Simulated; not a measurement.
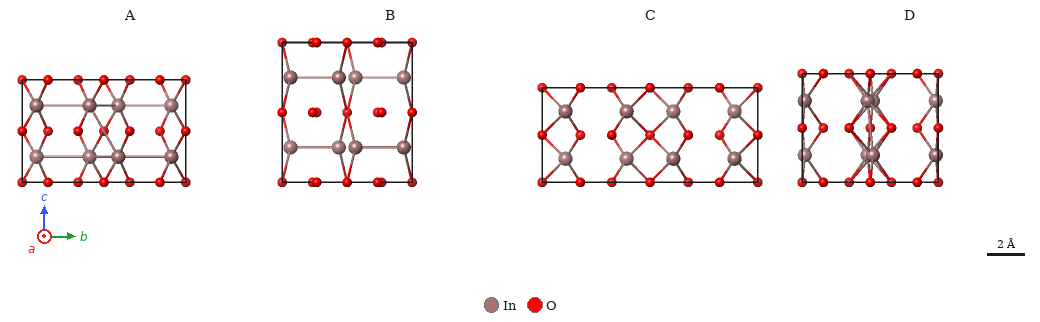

4 geometries from one relaxation of solid In2O3 (a generated structure, set up in F222) (coarse preliminary run), in shuffled order. Style: ball-and-stick. Shown: the conventional cell (4 times the calculation's cell), along the a axis. Lengths and directions refer to the drawn axes.

Computed with DFT PBE, scalar-relativistic, plane waves, PAW. Settings: plane-wave cutoff 420 eV; k-point mesh 4 × 4 × 4; occupations gaussian; smearing width 0.1 eV; collinear spin; cell and atoms relaxed; force threshold 0.04 eV/Å; at most 70 steps.

### Order the frames from highest to lowest energy.

B, D, A, C. They are steps 0, 6, 13, 32, at +1561 meV per atom, +505 meV per atom, +232 meV per atom relative to the last. Over 26 accepted moves (32 points after the start) the energy falls by 1561 meV per atom. Largest force component: 2.2 eV/Å at the start, 0.012 eV/Å at the end. Pressure: −0.87 GPa at the start and 0.08 GPa at the end. The line search rejected the trial steps at points 20, 27 of the run. The SCF was repeated 4 times at an unchanged geometry on a basis and grid sized afresh for the cell, which shifted the energy by 67.4 meV per atom at most. The largest moves relative to the cell, 1.04 Å, are those of O atoms. Largest moves by element: O 1.04 Å, In 0.52 Å. Cell: a 6.833 → 5.164 Å (−24.4 %), b 7.092 → 11.771 Å (+66.0 %), c 7.632 → 5.165 Å (−32.3 %). Volume −15.1 %. Near-neighbour distances that change, for instance: O–O 1.663 → 3.799 Å, In–O 2.932 → 1.999 Å, In–In 2.637 → 3.338 Å, In–O 2.601 → 2.226 Å. New bonds form: In–O (2.93 → 2.00 Å). Among the angles between lasting bonds that change: O–In–O 159.9° → 110.2°, In–O–In 159.9° → 110.2°, In–O–In 85.6° → 109.1°. The space group (tolerance 0.01 Å) goes from F222 (No. 22) to I-4m2 (No. 119). The program noted that the starting moments weren't kept. The run may lie on a higher electronic state than the lowest, so the end point isn't shown to be the ground-state structure. Cost: 3 min on 1 thread of Intel(R) Xeon(R) 6975P-C (Granite Rapids), with other jobs on the host, peak memory 0.46 GiB.
